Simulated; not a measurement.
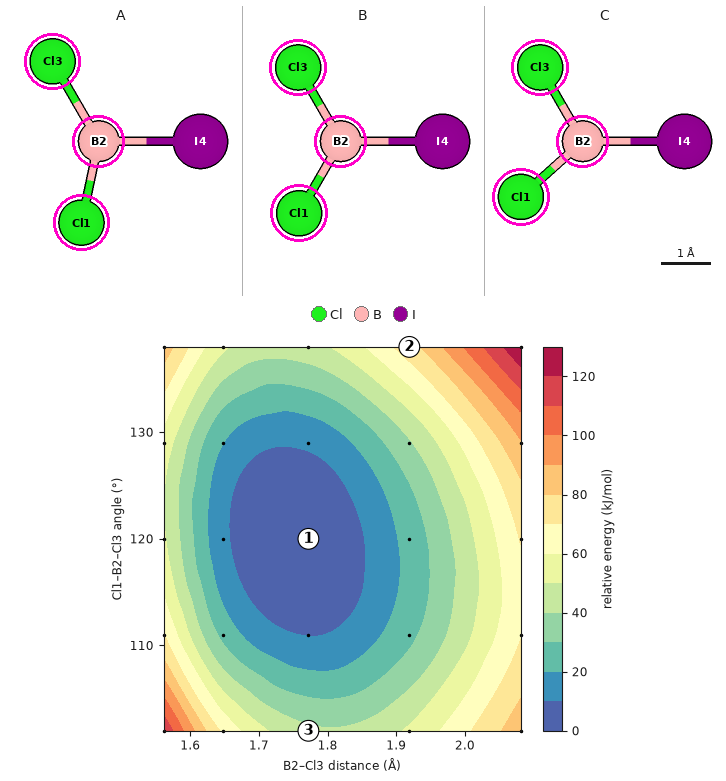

Energy scan for BICl$_{2}$, in which the B2–Cl3 distance and the Cl1–B2–Cl3 angle are varied on a grid, with the rest of the molecule carried along rigidly. The map is interpolated between the computed points (dots). The frames are shuffled; each belongs to one numbered point. Style: ball-and-stick. Shown face on. The ringed atoms are those of the scanned coordinates.

Level of theory: PBE-D4 (def2-TZVPP), on geometries moved rigidly from the minimum at PBE0-D4/def2-TZVP. Elements past krypton carry the basis set's effective core potentials. Energies are counted from the PBE0-D4/def2-TZVP minimum geometry at the same level.

> Which frame belongs to which numbered point?

Point 1 is frame B, at (1.772, 120.0) and 0.4 kJ/mol; 2 is frame A, at (1.919, 138.0) and 75.8 kJ/mol; 3 is frame C, at (1.772, 102.0) and 42.2 kJ/mol. In pairs of (B2–Cl3 distance (Å); Cl1–B2–Cl3 angle (°)): the lowest computed point lies at (1.772, 120.0) (0.4 kJ/mol), the highest at (2.081, 138.0) (128.3 kJ/mol). The valley is tilted: raising the B2–Cl3 distance is made harder by raising the Cl1–B2–Cl3 angle. Over the ranges scanned the energy rises more along the first axis, the B2–Cl3 distance.

Time and hardware: 26 timed runs behind this (PBE-D4/def2-TZVPP; inputs of 4 atoms) took 1.1 to 1.6 s of wall time each (median 1.3 s), on 4 threads (processor not recorded). The program was a development build.
